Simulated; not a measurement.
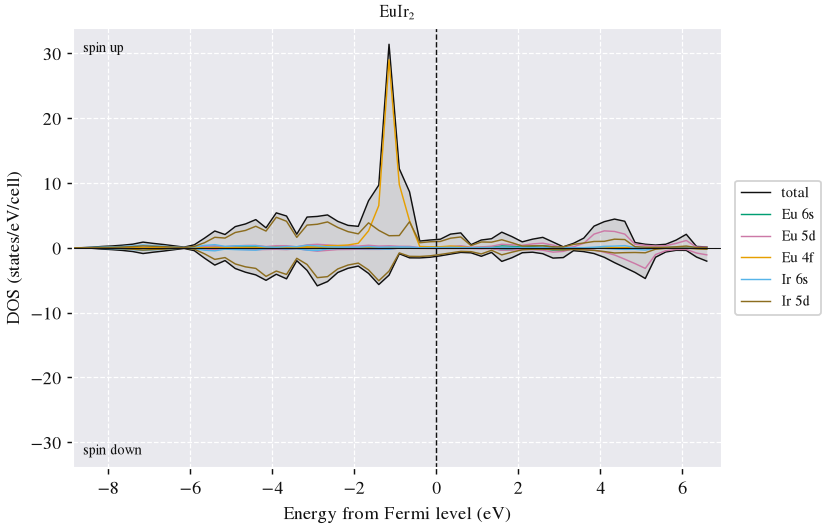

Density of states. Energies are counted from the Fermi level. The partial curves are projected on Löwdin-orthogonalised atomic shells. Spin-down states are drawn negative.

System: EuIr$_{2}$, space group Fd-3m, 6 atoms in the cell, a structure borrowed from another compound.

Method: DFT with PBE0, PAW plane waves, spin-polarised, 4×4×4 k mesh, Fermi-Dirac smearing of 0.1 eV.

Q: Metal or insulator, and how many states lie at the Fermi level?

A: It is a metal. The density of states at the Fermi level is about 2.6 per eV and cell (mean within 0.25 eV), or 0.44 per atom.

Q: Where is the centre of the Ir 5d band?

A: Over the range shown, the centre of the Ir 5d weight lies 2.0 eV below the Fermi level, and about 80 % of the shell is filled. The centres of the two spins are 0.2 eV apart (the exchange splitting).

This magnetic state lies 16 meV an atom above the lowest one found. The structure was built from a prototype or by substitution, so it need not be a known phase. The cell is at −14 GPa in this functional. Spin-orbit coupling is left out, which matters for Ir and Eu.

The run behind this (6 atoms in its input) took 6.8 min on 2 threads (processor not recorded). The program was a development build.
